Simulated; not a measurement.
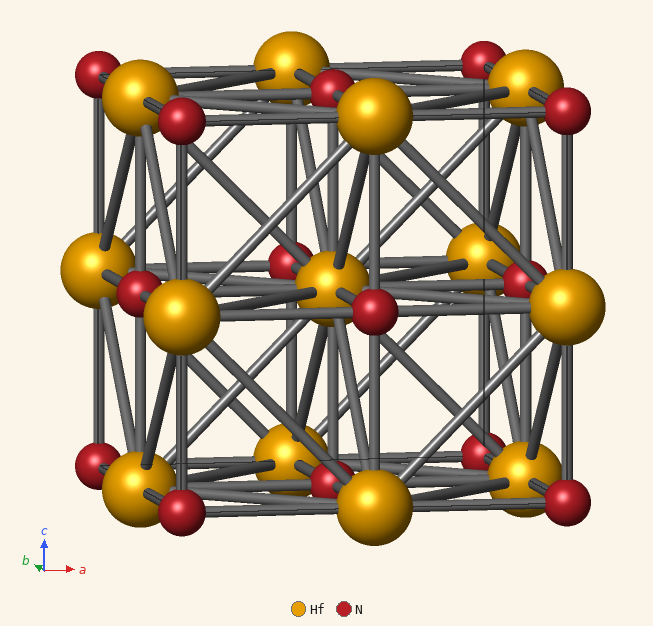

Ball-and-stick model, viewed slightly off an axis. Thin lines show the conventional unit cell, with boundary atoms drawn in all their periodic places.

Size of the cell: a = 4.50 Å, b = 4.50 Å, c = 4.50 Å, α = 90.00°, β = 90.00°, γ = 90.00°.

Bonding distances used: Hf–Hf up to 3.22 Å, Hf–N up to 2.84 Å (cut-off distances).

### Count the atoms and give the formula.

HfN. The cell holds 4 Hf, 4 N, counting shared atoms by their share.

### Lattice type?

Face-centred cubic.

### Name the space group.

Fm-3m (No. 225), with Hf on 4b and N on 4a.

### What is the name of this structure type?

Rock salt (NaCl type).

Origin of the cell: a structure type known for this compound. Earlier steps of the study may have refined or changed the cell and positions. It was run through an electronic-structure code as a DFT input.

Cost: the PBEsol single point behind this (8 atoms in its input) needed 4.8 s of wall time on 8 threads (processor not recorded). The program was a development build.
